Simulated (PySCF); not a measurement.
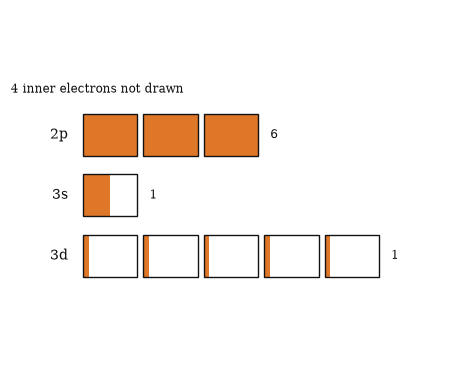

Figure 1. The outer shells of the nominal configuration: a box for each of the 2l + 1 orbitals, shaded by the share of the shell that is filled, with the electron count at the right.

Run report: Al⁺, atomic calculation

Al⁺, configuration 1s2 2s2 2p6 3s1 3d1, multiplicity 3. Level asked for: unrestricted M06, aug-cc-pV(T+d)Z plus 1 even-tempered diffuse shell per l, non-relativistic, point nucleus (PySCF).

The input:
```python
from pyscf import gto, scf, dft, mp, cc
import basis_set_exchange as bse
mol = gto.M(atom="Al 0 0 0", charge=1, spin=2, symmetry="D2h",
            basis=gto.basis.parse(bse.get_basis("aug-cc-pV(T+d)Z", elements=["Al"], fmt="nwchem", augment_diffuse=1)))
mf = dft.UKS(mol, xc="M06")
mf.irrep_nelec = {'Ag': (3, 2), 'B1g': (1, 0), 'B1u': (1, 1), 'B2u': (1, 1), 'B3u': (1, 1)}
mf.kernel()
```

The script is an equivalent of what the driver set up; the driver started from orbitals of its own, so the log can be shorter than this script's would be, and it computed the properties (radii, ⟨L²⟩, response) afterwards. It held the occupations shell by shell, which the script's counts by irreducible representation don't always enforce.

Log (extracts):
```
damping factor = 0
level_shift factor = 0
DIIS = <class 'pyscf.scf.diis.CDIIS'>
diis_start_cycle = 1
diis_space = 10
diis_damp = 0
SCF conv_tol = 1e-09
SCF conv_tol_grad = None
number electrons alpha = 7  beta = 5
XC functionals = M06
    Y. Zhao and D. G. Truhlar.,  Theor. Chem. Acc. 120, 215 (2008)
    Y. Zhao and D. G. Truhlar.,  Theor. Chem. Acc. 120, 215 (2008)
cycle= 1 E= -241.728715489603  delta_E= -0.00237  |g|= 0.0159  |ddm|= 0.229
cycle= 2 E= -241.72856278683  delta_E= 0.000153  |g|= 0.0253  |ddm|= 0.0534
cycle= 3 E= -241.728717028782  delta_E= -0.000154  |g|= 0.00925  |ddm|= 0.0194
cycle= 4 E= -241.728737732465  delta_E= -2.07e-05  |g|= 0.00335  |ddm|= 0.0061
cycle= 5 E= -241.728740807012  delta_E= -3.07e-06  |g|= 0.000658  |ddm|= 0.00323
cycle= 6 E= -241.728740749337  delta_E= 5.77e-08  |g|= 0.000579  |ddm|= 0.000687
cycle= 7 E= -241.728740866979  delta_E= -1.18e-07  |g|= 0.00437  |ddm|= 0.000253
cycle= 8 E= -241.728740805804  delta_E= 6.12e-08  |g|= 0.000537  |ddm|= 0.000249
cycle= 9 E= -241.728740820807  delta_E= -1.5e-08  |g|= 0.000806  |ddm|= 5.09e-05
cycle= 10 E= -241.728740833525  delta_E= -1.27e-08  |g|= 0.00269  |ddm|= 6.41e-05
[... 81 cycles left out ...]
cycle= 42 E= -241.728740840926  delta_E= -2.32e-08  |g|= 0.000833  |ddm|= 0.000622
cycle= 43 E= -241.728740858033  delta_E= -1.71e-08  |g|= 0.00193  |ddm|= 6.61e-05
cycle= 44 E= -241.728740912112  delta_E= -5.41e-08  |g|= 0.00202  |ddm|= 0.000264
cycle= 45 E= -241.728740888393  delta_E= 2.37e-08  |g|= 0.00445  |ddm|= 8.15e-05
cycle= 46 E= -241.728740921912  delta_E= -3.35e-08  |g|= 0.00284  |ddm|= 0.000233
cycle= 47 E= -241.728740675248  delta_E= 2.47e-07  |g|= 0.000827  |ddm|= 0.000591
cycle= 48 E= -241.728740892605  delta_E= -2.17e-07  |g|= 0.00149  |ddm|= 0.000687
cycle= 49 E= -241.728740871082  delta_E= 2.15e-08  |g|= 0.00144  |ddm|= 6.84e-05
cycle= 50 E= -241.728740915524  delta_E= -4.44e-08  |g|= 0.00571  |ddm|= 0.000776
cycle= 51 E= -241.728740862591  delta_E= 5.29e-08  |g|
```

Outcome:

- outcome: not converged
- total energy: −241.728741 hartree
- kinetic energy: 241.028721 hartree
- ⟨S²⟩: 2.000
- ⟨L²⟩: 6.00
- SCF iterations: 170
- hardware: 1 CPU thread, shared host
- CPU time: 31 s (integrals apart)

Diagnosis:

The run did not meet its convergence test in 170 iterations, so its last values are not results. This is not the ground configuration of the species.
